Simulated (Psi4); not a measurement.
Si₃NH₉: excited-state calculation

System: Si₃NH₉.
Method: TDA (BHLYP)/cc-pVDZ, RKS (Psi4 1.11).

The geometry comes from this level: PBE0-D4/def2-TZVP.

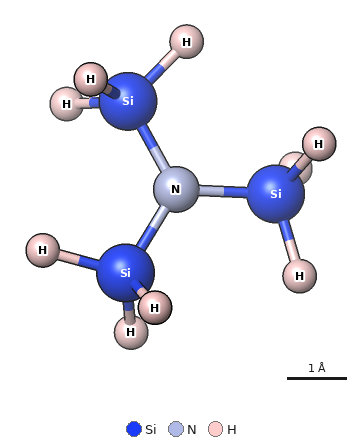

The structure (ball-and-stick view, seen at a tilt). Bond lengths as drawn: H–Si 1.49 Å and N–Si 1.74 Å.

### Results in brief

| quantity | value |
| --- | --- |
| outcome | converged |
| total energy | −928.632868 hartree |
| basis functions | 113 |
| HOMO | −8.68 eV |
| LUMO | 0.99 eV |
| dipole moment | 0.00 D |
| lowest excitation | 6.68 eV |
| hardware | 1 thread of Intel Xeon @ 2.50GHz (Skylake/Cascade Lake), 16 GiB of memory available, shared host |
| wall time | 2.2 min |
| peak memory | 1.4 GiB |

### Input file (job.dat)
```python
memory 1.6 GB

molecule mol {
  0 1
  Si    -0.519450     1.440730    -0.815850
  N     -0.000690    -0.000090     0.000350
  Si     0.784860     0.112060     1.543580
  Si    -0.265590    -1.552910    -0.727470
  H     -1.148110     1.019270    -2.096710
  H     -1.512750     2.195720    -0.007190
  H      0.625850     2.343510    -1.105390
  H      0.020170    -0.607680     2.596110
  H      2.158120    -0.455830     1.496860
  H      0.862760     1.555850     1.894200
  H     -1.713780    -1.813530    -0.940290
  H      0.285610    -2.575110     0.202450
  H      0.422990    -1.661990    -2.040670
  symmetry c1
}

set globals {
  basis cc-pVDZ
  reference rks
  puream true
  scf_type df
  dft_radial_points 99
  dft_spherical_points 590
  df_basis_scf cc-pvdz-jkfit
  save_jk true
}

from psi4.driver.procrouting.response.scf_response import tdscf_excitations
E, wfn = energy('bhhlyp', return_wfn=True)
states = tdscf_excitations(wfn, states=4, tda=True)
print_variables()
```

Command:
```bash
psi4 -n 1 job.dat job.out
```

### Log
```
Psi4 1.11 release

   => Loading Basis Set <=

    Name: CC-PVDZ
    Role: ORBITAL
    Keyword: BASIS

         ---------------------------------------------------------
                                   SCF
                              RKS Reference
                        1 Threads,   1525 MiB Core
         ---------------------------------------------------------

  ==> Geometry <==

    Molecular point group: c1
    Full point group: C1

    Geometry (in Angstrom), charge = 0, multiplicity = 1:

       Center              X                  Y                   Z               Mass
    ------------   -----------------  -----------------  -----------------  -----------------
         SI          -0.519320741260     1.440771174658    -0.815957847529    27.976926534650
         N           -0.000560741260    -0.000048825342     0.000242152471    14.003074004430
         SI           0.784989258740     0.112101174658     1.543472152471    27.976926534650
         SI          -0.265460741260    -1.552868825342    -0.727577847529    27.976926534650
         H           -1.147980741260     1.019311174658    -2.096817847529     1.007825032230
         H           -1.512620741260     2.195761174658    -0.007297847529     1.007825032230
         H            0.625979258740     2.343551174658    -1.105497847529     1.007825032230
         H            0.020299258740    -0.607638825342     2.596002152471     1.007825032230
         H            2.158249258740    -0.455788825342     1.496752152471     1.007825032230
         H            0.862889258740     1.555891174658     1.894092152471     1.007825032230
         H           -1.713650741260    -1.813488825342    -0.940397847529     1.007825032230
         H            0.285739258740    -2.575068825342     0.202342152471     1.007825032230
         H            0.423119258740    -1.661948825342    -2.040777847529     1.007825032230

  Running in c1 symmetry.

  Rotational constants: A =      0.10378  B =      0.10377  C =      0.05485 [cm^-1]
  Rotational constants: A =   3111.11122  B =   3110.82941  C =   1644.24848 [MHz]
  Nuclear repulsion =  292.486262553161453

  Charge       = 0
  Multiplicity = 1
  Electrons    = 58
  Nalpha       = 29
  Nbeta        = 29

  ==> Algorithm <==

  SCF Algorithm Type is DF.
  DIIS enabled.
  MOM disabled.
  Fractional occupation disabled.
  Guess Type is SAD.
  Energy threshold   = 1.00e-06
  Density threshold  = 1.00e-06
  Integral threshold = 1.00e-12

  ==> Primary Basis <==

  Basis Set: CC-PVDZ
    Blend: CC-PVDZ
    Number of shells: 57
    Number of basis functions: 113
    Number of Cartesian functions: 117
    Spherical Harmonics?: true
    Max angular momentum: 2

  ==> DFT Potential <==

   => LibXC <=

    Version 7.1.2

   => Composite Functional: BHANDHLYP <=

    BHandHLYP Hyb-GGA Exchange-Correlation Functional

    Defined through Gaussian implementation.

    Deriv               =              1
    GGA                 =           TRUE
    Meta                =          FALSE

    Exchange Hybrid     =           TRUE
    MP2 Hybrid          =          FALSE

   => Exchange Functionals <=

    0.5000         Becke 88

   => Exact (HF) Exchange <=

    0.5000               HF

   => Correlation Functionals <=

    1.0000   Lee, Yang & Parr

   => LibXC Density Thresholds  <==

    XC_HYB_GGA_XC_BHANDHLYP:  1.00E-15

   => Molecular Quadrature <=

    Radial Scheme          =       TREUTLER
    Pruning Scheme         =           NONE
    Nuclear Scheme         =       TREUTLER

    Blocking Scheme        =         OCTREE
    BS radius alpha        =              1
    Pruning alpha          =              1
    Radial Points          =             99
    Spherical Points       =            590
    Total Points           =         711866
    Total Blocks           =           4942
    Max Points             =            256
    Max Functions          =            113
    Weights Tolerance      =       1.00E-15

   => Loading Basis Set <=

    Name: CC-PVDZ-JKFIT
    Role: JKFIT
    Keyword: DF_BASIS_SCF

  ==> Integral Setup <==

  DFHelper Memory: AOs need 0.063 GiB; user supplied 0.063 GiB.
  SCF_SUBTYPE=INCORE selected. In-core MEM_DF algorithm will be used.
  Using in-core AOs.

  ==> MemDFJK: Density-Fitted J/K Matrices <==

    J tasked:                   Yes
    K tasked:                   Yes
    wK tasked:                   No
    Memory [MiB]:                64
    Algorithm:                 Core
    Schwarz Cutoff:           1E-12
    Mask sparsity (%):       0.9711
    Fitting Condition:        1E-10

   => Auxiliary Basis Set <=

  Basis Set: CC-PVDZ-JKFIT
    Blend: CC-PVDZ-JKFIT
    Number of shells: 213
    Number of basis functions: 613
    Number of Cartesian functions: 696
    Spherical Harmonics?: true
    Max angular momentum: 3

  Cached 50.0% of DFT collocation blocks in 0.985 [GiB].

  Minimum eigenvalue in the overlap matrix is 9.5753790135E-03.
  Reciprocal condition number of the overlap matrix is 1.9151388211E-03.
    Using symmetric orthogonalization.

  ==> Pre-Iterations <==

  SCF Guess: Superposition of Atomic Densities via on-the-fly atomic UHF (no occupation information).

   -------------------------
    Irrep   Nso     Nmo
   -------------------------
     A        113     113
   -------------------------
    Total     113     113
   -------------------------

  ==> Iterations <==

                           Total Energy        Delta E     RMS |[F,P]|

   @DF-RKS iter SAD:  -928.07633509486232   -9.28076e+02   0.00000e+00
   @DF-RKS iter   1:  -928.45824010762385   -3.81905e-01   5.40135e-03 ADIIS/DIIS
   @DF-RKS iter   2:  -928.34422493475915    1.14015e-01   6.78377e-03 ADIIS/DIIS
   @DF-RKS iter   3:  -928.63197788643220   -2.87753e-01   3.55832e-04 ADIIS/DIIS
   @DF-RKS iter   4:  -928.63283541261649   -8.57526e-04   5.47312e-05 DIIS
   @DF-RKS iter   5:  -928.63286709240742   -3.16798e-05   8.95499e-06 DIIS
   @DF-RKS iter   6:  -928.63286797215517   -8.79748e-07   1.19557e-06 DIIS
   @DF-RKS iter   7:  -928.63286799520483   -2.30497e-08   1.13322e-07 DIIS
  Energy and wave function converged.

  ==> Post-Iterations <==

   Electrons on quadrature grid:
      Ntotal   =   58.0000052519 ; deviation = 5.252e-06

    Orbital Energies [Eh]
    ---------------------

    Doubly Occupied:

       1A    -67.179336     2A    -67.179332     3A    -67.179325
       4A    -14.784411     5A     -5.633286     6A     -5.633280
       7A     -5.633269     8A     -3.897431     9A     -3.897410
      10A     -3.897405    11A     -3.896402    12A     -3.896396
      13A     -3.896387    14A     -3.895924    15A     -3.895918
      16A     -3.895914    17A     -0.963070    18A     -0.641578
      19A     -0.641571    20A     -0.573526    21A     -0.468573
      22A     -0.468565    23A     -0.458812    24A     -0.404883
      25A     -0.404856    26A     -0.399024    27A     -0.399013
      28A     -0.391154    29A     -0.318968

    Virtual:

      30A      0.036214    31A      0.091942    32A      0.095033
      33A      0.095062    34A      0.095626    35A      0.095655
      36A      0.112384    37A      0.112391    38A      0.118053
      39A      0.153353    40A      0.166875    41A      0.166903
      42A      0.291124    43A      0.296709    44A      0.296737
      45A      0.323377    46A      0.323390    47A      0.340682
      48A      0.343940    49A      0.343957    50A      0.368719
      51A      0.421549    52A      0.421558    53A      0.428369
      54A      0.428392    55A      0.449776    56A      0.452767
      57A      0.486505    58A      0.516110    59A      0.516128
      60A      0.535949    61A      0.535966    62A      0.588462
      63A      0.592458    64A      0.635735    65A      0.635768
      66A      0.646151    67A      0.694642    68A      0.694652
      69A      0.894218    70A      0.923694    71A      0.923721
      72A      0.935086    73A      0.956051    74A      0.956108
      75A      1.009776    76A      1.009826    77A      1.025964
      78A      1.081676    79A      1.261473    80A      1.261508
      81A      1.318819    82A      1.320025    83A      1.320045
      84A      1.392250    85A      1.423154    86A      1.423184
      87A      1.472606    88A      1.571254    89A      1.571335
      90A      1.577723    91A      1.666060    92A      1.666148
      93A      1.683572    94A      1.683628    95A      1.707692
      96A      1.772280    97A      1.772409    98A      1.831415
      99A      1.831505   100A      1.961674   101A      1.974729
     102A      1.974753   103A      2.024465   104A      2.024544
     105A      2.072040   106A      2.114436   107A      2.114473
     108A      2.121377   109A      2.162229   110A      2.162266
     111A      2.410664   112A      2.410693   113A      2.467201

    Final Occupation by Irrep:
              A
    DOCC [    29 ]
    NA   [    29 ]
    NB   [    29 ]

  @DF-RKS Final Energy:  -928.63286799520483

   => Energetics <=

    Nuclear Repulsion Energy =            292.4862625531614526
    One-Electron Energy =               -1865.6528698100730708
    Two-Electron Energy =                 682.1558948313335122
    DFT Exchange-Correlation Energy =     -37.6221555696266137
    Empirical Dispersion Energy =           0.0000000000000000
    VV10 Nonlocal Energy =                  0.0000000000000000
    Total Energy =                       -928.6328679952048333

Computation Completed

Properties will be evaluated at   0.000000,   0.000000,   0.000000 [a0]

Properties computed using the SCF density matrix

 Multipole Moments:

 ------------------------------------------------------------------------------------
     Multipole            Electronic (a.u.)      Nuclear  (a.u.)        Total (a.u.)
 ------------------------------------------------------------------------------------

 L = 1.  Multiply by 2.5417464519 to convert [e a0] to [Debye]
 Dipole X            :         -0.0016445            0.0019030            0.0002585
 Dipole Y            :         -0.0006726            0.0005445           -0.0001282
 Dipole Z            :          0.0017710           -0.0015026            0.0002683
 Magnitude           :                                                    0.0003940

 ------------------------------------------------------------------------------------

	total time  =         33 seconds =       0.55 minutes

******************************************************************************************
**********                               WARNING                                **********
**********       The names of excited state variables changed between 1.5       **********
**********     and 1.6. For a quick solution, remove the symmetry specifier     **********
**********   from the variable name. For full details, see 'Notes on Psivars'   **********
**********                        in the documentation.                         **********
******************************************************************************************

         ---------------------------------------------------------
                         TDSCF excitation energies
         ---------------------------------------------------------

  ==> Options <==

     Residual threshold  : 1.0000e-04
     Initial guess       : denominators
     Reference           : RHF
     Solver type         : TDA (Davidson)

  ==> Requested Excitations <==

      4 singlet states with A symmetry

  ==> Seeking the lowest 4 singlet states with A symmetry

                         Generalized Davidson Solver

  ==> Options <==

    Max number of iterations        = 60
    Eigenvector tolerance           = 1.0000e-04
    Max number of expansion vectors = 800

  => Iterations <=
                           Max[D[value]]     Max[|R|]   # vectors
  DavidsonSolver iter   1:   3.18401e-01  5.10022e-02     16
  DavidsonSolver iter   2:   6.73656e-03  1.34477e-02     20
  DavidsonSolver iter   3:   4.83664e-04  3.98363e-03     24
  DavidsonSolver iter   4:   6.31167e-05  1.72067e-03     28
  DavidsonSolver iter   5:   6.91118e-06  5.78043e-04     32
  DavidsonSolver iter   6:   7.62901e-07  2.82533e-04     35
  DavidsonSolver iter   7:   1.63368e-07  1.21555e-04     37
  DavidsonSolver iter   8:   2.62258e-08  7.73899e-05     39      Converged

******************************************************************************************
**********                               WARNING                                **********
**********  Length-gauge rotatory strengths are **NOT** gauge-origin invariant  **********
******************************************************************************************

                                    Excitation Energy         Total Energy        Oscillator Strength             Rotatory Strength
     #   Sym: GS->ES (Trans)        au              eV              au          au (length)    au (velocity)    au (length)    au (velocity)
    ---- -------------------- --------------- --------------- --------------- --------------- --------------- --------------- ---------------
     1        A->A (1 A)       0.24540         6.67780        -928.38746       0.0021          0.0124         -0.0000         -0.0000
     2        A->A (1 A)       0.31107         8.46462        -928.32180       0.0000          0.0000         -0.0020         -0.0017
     3        A->A (1 A)       0.31109         8.46513        -928.32178       0.0000          0.0000          0.0022          0.0019
     4        A->A (1 A)       0.31154         8.47744        -928.32133       0.0135          0.0082          0.0000          0.0000

Contributing excitations
Only contributions with abs(coeff) > 1.00e-01 will be printed:

Excited State    1 (1 A):   0.24540 au   185.67 nm f = 0.0021
  Sums of squares: Xssq =  1.000000e+00
     29a  ->  30a    -0.981096 (96.255%)

Excited State    2 (1 A):   0.31107 au   146.47 nm f = 0.0000
  Sums of squares: Xssq =  1.000000e+00
     29a  ->  32a    -0.935762 (87.565%)
     29a  ->  36a    -0.116960 ( 1.368%)
     29a  ->  37a     0.223244 ( 4.984%)
     29a  ->  41a     0.108925 ( 1.186%)

Excited State    3 (1 A):   0.31109 au   146.46 nm f = 0.0000
  Sums of squares: Xssq =  1.000000e+00
     29a  ->  33a    -0.933304 (87.106%)
     29a  ->  36a     0.223998 ( 5.018%)
     29a  ->  37a     0.116757 ( 1.363%)
     29a  ->  40a     0.108906 ( 1.186%)

Excited State    4 (1 A):   0.31154 au   146.25 nm f = 0.0135
  Sums of squares: Xssq =  1.000000e+00
     29a  ->  31a     0.978550 (95.756%)

******************************************************************************************
**********                               WARNING                                **********
**********       The names of excited state variables changed between 1.5       **********
**********     and 1.6. For a quick solution, remove the symmetry specifier     **********
**********   from the variable name. For full details, see 'Notes on Psivars'   **********
**********                        in the documentation.                         **********
******************************************************************************************

  Variable Map:
  ----------------------------------------------------------------------------
  "CURRENT ENERGY"              =>    -928.632867995205
  "CURRENT REFERENCE ENERGY"    =>    -928.632867995205
  "DD SOLVATION ENERGY"         =>       0.000000000000
  "DFT FUNCTIONAL TOTAL ENERGY" =>    -928.632867995205
  "DFT TOTAL ENERGY"            =>    -928.632867995205
  "DFT VV10 ENERGY"             =>       0.000000000000
  "DFT XC ENERGY"               =>     -37.622155569627
  "GRID ELECTRONS ALPHA"        =>      29.000002625958
  "GRID ELECTRONS BETA"         =>      29.000002625958
  "GRID ELECTRONS TOTAL"        =>      58.000005251916
  "NUCLEAR REPULSION ENERGY"    =>     292.486262553161
  "ONE-ELECTRON ENERGY"         =>   -1865.652869810073
  "PCM POLARIZATION ENERGY"     =>       0.000000000000
  "PE ENERGY"                   =>       0.000000000000
  "SCF ITERATION ENERGY"        =>    -928.632867995205
  "SCF ITERATIONS"              =>       7.000000000000
  "SCF TOTAL ENERGY"            =>    -928.632867995205
  "TWO-ELECTRON ENERGY"         =>     682.155894831334
  "XC GRID RADIAL POINTS"       =>      99.000000000000
  "XC GRID SPHERICAL POINTS"    =>     590.000000000000
  "XC GRID TOTAL POINTS"        =>  711866.000000000000

  Array Variable Map:
  ----------------------------------------------------------------------------
  "CURRENT DIPOLE"              =>       0.000258486545 ... 0.000268342056 1 by 3
  "SCF DIPOLE"                  =>       0.000258486545 ... 0.000268342056 1 by 3
  "SCF TOTAL ENERGIES"          =>    -928.076335094862 ... -928.632867995205 1 by 8

    Psi4 run time: 0:02:09.87
```

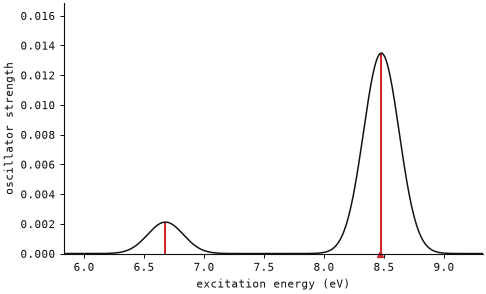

Computed excitations as sticks (degenerate states added up, dark ones marked on the axis), with a Gaussian envelope of 0.35 eV full width at half maximum, scaled to the tallest. Of the 4 states the lowest lies at 6.68 eV (f = 0.002); the strongest line is at 8.48 eV, or 146 nm (f = 0.013).

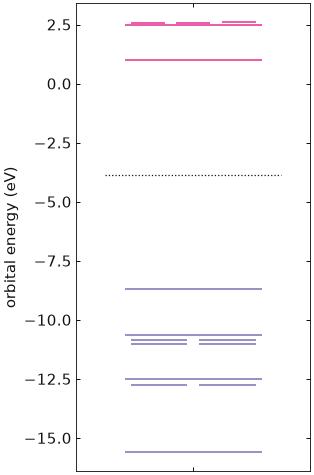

Orbital energies near the frontier; the dotted line parts filled from empty levels, and levels within 0.02 eV of each other stand side by side. Highest filled −8.68 eV, lowest empty 0.99 eV, 9.67 eV apart.
